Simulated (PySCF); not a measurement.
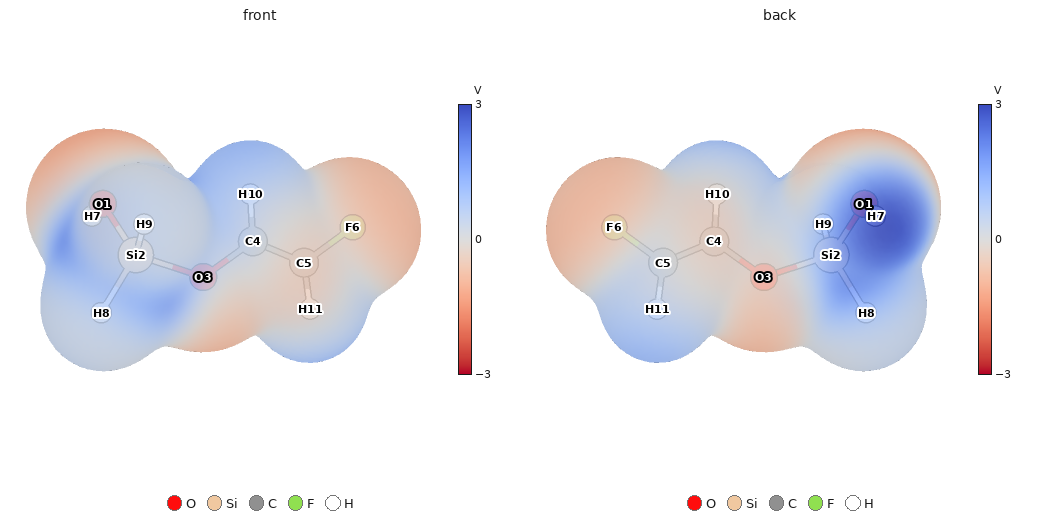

*C₂H₅FO₂Si. The molecular electrostatic potential painted on the density surface at 0.002 e/bohr³, seen from the front and from behind; red is negative and blue positive.*

Geometry: PBE0-D3(BJ)/def2-SVP.

Level of theory: wB97X-D/def2-SVPD, SCF density, gas phase in PySCF.

| atom | x (Å) | y (Å) | z (Å) |
| --- | --- | --- | --- |
| O | -1.9314 | 1.4537 | 0.1542 |
| Si | -1.6562 | -0.1280 | -0.2443 |
| O | -0.0905 | -0.3804 | -0.7799 |
| C | 1.0306 | -0.2391 | -0.0357 |
| C | 2.2389 | -0.4237 | -0.5666 |
| F | 3.3380 | -0.2810 | 0.1730 |
| H | -1.8703 | 2.1080 | -0.5483 |
| H | -2.4824 | -0.5883 | -1.3886 |
| H | -1.8886 | -0.8837 | 1.0118 |
| H | 0.9305 | 0.0350 | 1.0221 |
| H | 2.4192 | -0.6958 | -1.6095 |

> Describe the electrostatic potential map.

The most negative region (about −1.1 V, or −25 kcal/mol for a unit charge) lies over O1, the most positive (about +2.8 V, or +65 kcal/mol for a unit charge) over H7. O1 is a likely acceptor of a hydrogen bond.

The TDDFT wB97X-D/def2-SVPD run behind this (11 atoms in its input) took 20 s of wall time on one thread of AMD EPYC 7B13, with a peak memory of 0.79 GiB. The host was shared, so the time is rough.
